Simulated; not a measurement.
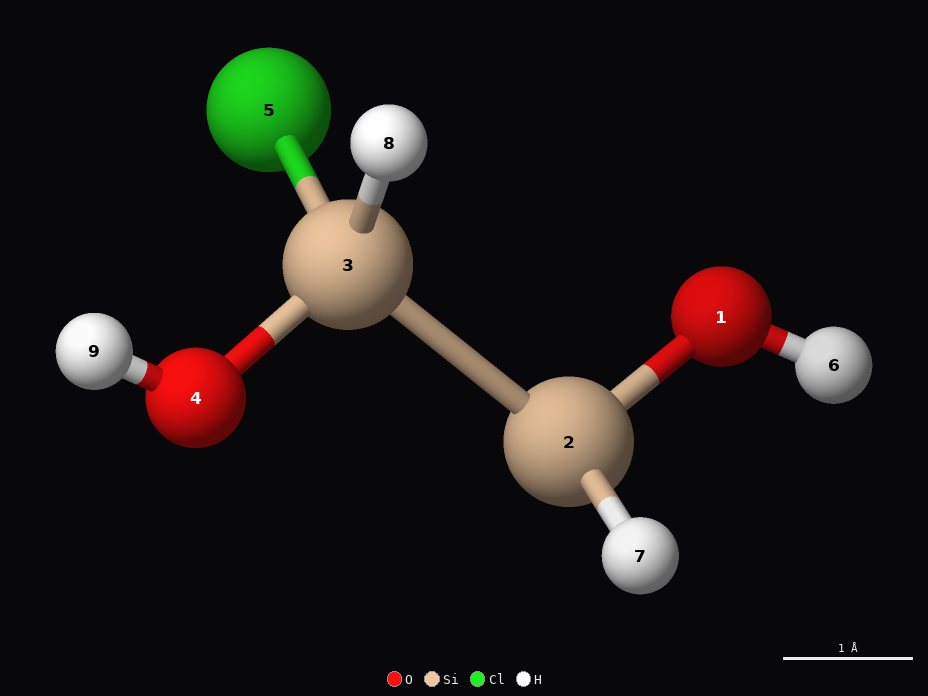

The view is orthographic, and the bar gives the scale. Charge 0, doublet. Computed geometry: PBE0-D4/def2-TZVP optimisation. No frequency run is at hand to confirm it as a minimum.

Write Cartesian coordinates in Å in the frame of the picture: x to the right, y up, z towards the viewer, origin at the mean of the atomic positions.

```xyz
9
ClH4O2Si2
O    2.11   0.08  -1.11
Si   0.92  -0.89  -0.50
Si  -0.80   0.49   0.27
O   -1.99  -0.55   0.73
Cl  -1.42   1.69  -1.28
H    2.98  -0.30  -1.21
H    1.47  -1.78   0.58
H   -0.48   1.44   1.38
H   -2.78  -0.19   1.13
```

The PBE0-D4/def2-TZVP relaxation behind this (9 atoms in its input) took 82 s of wall time on one NVIDIA H100 GPU, with 2 threads of AMD EPYC 7R13. The host and GPU were shared, and the program was a development build.
